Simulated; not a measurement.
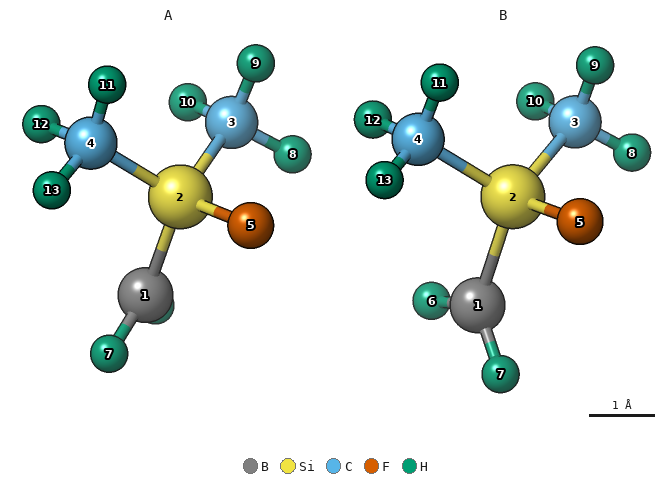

Two geometries of C$_{2}$H$_{8}$BFSi, drawn at one scale. One is the start of a relaxation, the other its converged end. A ball-and-stick model, seen from a free direction.

Computed with RKS BHLYP-D4/6-31G. Settings: no spin polarisation; force threshold 0.02 eV/Å; at most 40 steps.

Q: Which of the two is the end point?

A: Structure B is the relaxed one. The run prepares the start of a later molecular dynamics calculation, from a guessed geometry. The atom that moves furthest after the best rigid fit is H7 (0.97 Å). Largest moves by element: H 0.97 Å, B 0.17 Å, C 0.14 Å, F 0.11 Å, Si 0.05 Å. Near-neighbour distances that change, for instance: B1–Si2 1.879 → 2.014 Å, C4–H13 1.183 → 1.086 Å, Si2–C4 1.808 → 1.895 Å, C3–H8 1.169 → 1.086 Å. Bond angles that change, for instance: Si2–B1–H6 124.3° → 119.1°, H12–C4–H13 103.2° → 108.4°, Si2–C4–H11 114.8° → 110.1°. Among other motions, groups turn about B1–Si2 by about 60°. Over 13 accepted moves (15 points after the start) the energy falls by 0.781 eV. Largest force component: 4.3 eV/Å at the start, 0.013 eV/Å at the end. The line search rejected the trial steps at points 3, 12 of the run, counted from 0. The forces were under the threshold at step 11 (counted from 0), but the run went on from there.

Limits of the set-up: the basis has no polarisation functions, which atoms past neon need.

The BHLYP-D4/6-31G relaxation behind this (13 atoms in its input) took 29 s of wall time on one thread of Intel Xeon 6975P-C (Granite Rapids), with a peak memory of 0.17 GiB. Launch command: `dft run input.yaml --threads 1 --pin off --max-ram 2048MiB --backend cpu --events-out ev --progress --plain --runs-dir out`. The host was shared with other jobs. The program was a development build.
